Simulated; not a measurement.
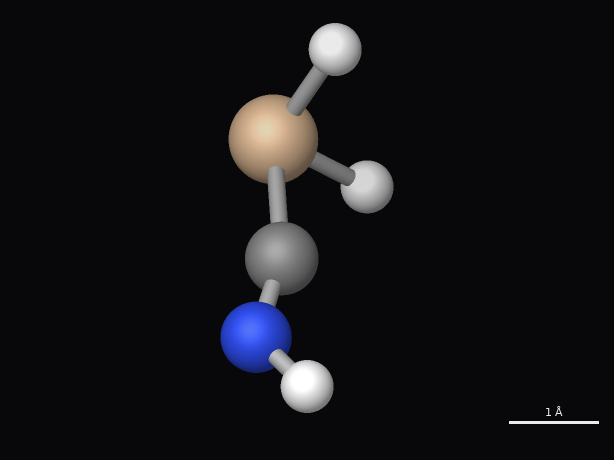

A ball-and-stick model of a molecule. Colours: nitrogen blue, carbon grey, silicon light orange, hydrogen white.

Computed geometry: PBE0-D4/def2-TZVP optimisation. No frequency run is at hand to confirm it as a minimum.

Question: Which formula does it have?

Answer: CH3NSi, 6 atoms: 1 carbon, 3 hydrogen, 1 nitrogen and 1 silicon.

Question: How many bonds of each kind are drawn?

Answer: 2 Si–H, 1 C–N, 1 C–Si, 1 N–H. Sticks follow a distance rule.

Question: How many sets of symmetry-equivalent atoms are there?

Answer: 5: 1 N, 1 C, 1 Si, 1 H, 2 H.

Question: Give the symmetry (Schoenflies symbol).

Answer: Cs.

The parts below concern this one geometry. Atoms keep their numbers from picture to picture.

Electronic properties

No frequency run is at hand to confirm it as a minimum. Method: RKS PBE0-D4/def2-TZVPP.

Computed properties:

- HOMO energy (Kohn–Sham orbital): −6.11 eV
- LUMO energy (Kohn–Sham orbital): −1.75 eV
- HOMO–LUMO gap: 4.36 eV

Dipole moment

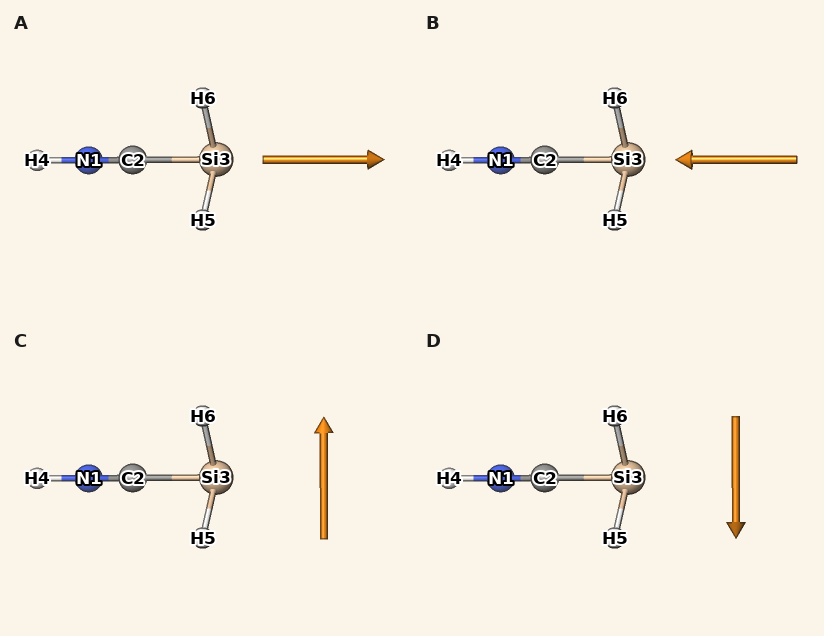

The same molecule four times, each with an arrow. No frequency run is at hand to confirm it as a minimum. Level of theory: RKS PBE0-D4/def2-TZVP.

Question: Which arrow points along the dipole moment, from the negative to the positive end?

Answer: B. The dipole moment is 2.74 D; it points from the side of Si3 to the side of H4 (the outermost atoms at the two ends).

Charges

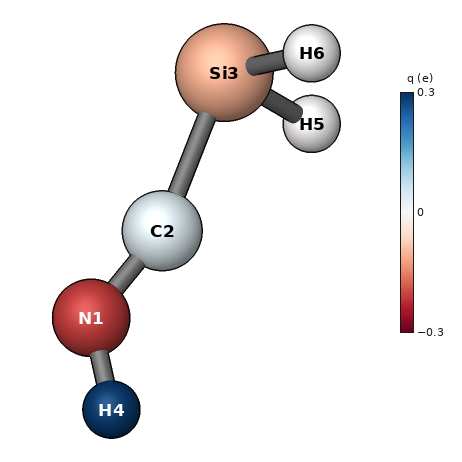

Atoms are coloured by their Mulliken charges. No frequency run is at hand to confirm it as a minimum. Properties computed with RKS PBE0-D4/def2-TZVP.

List the Mulliken charges.

| atom | value (e) |
| --- | --- |
| N1 | −0.21 |
| C2 | 0.03 |
| Si3 | −0.11 |
| H4 | 0.29 |
| H5 | 0.00 |
| H6 | 0.00 |

Mulliken values depend strongly on the basis set and can even reverse the polarity of a bond.

Wall-clock times with 6 atoms in the input: PBE0-D4/def2-TZVPP, 2 s; PBE0-D4/def2-TZVP, 20 s. They ran on 2 threads of Intel Xeon Platinum 8259CL. Launch command: `dft run in.yaml --threads 2 --pin off --events-out ev --progress --plain --max-ram 4352MiB`. This isn't a like-for-like benchmark. The hosts were shared, so the times are rough. The program was a development build.
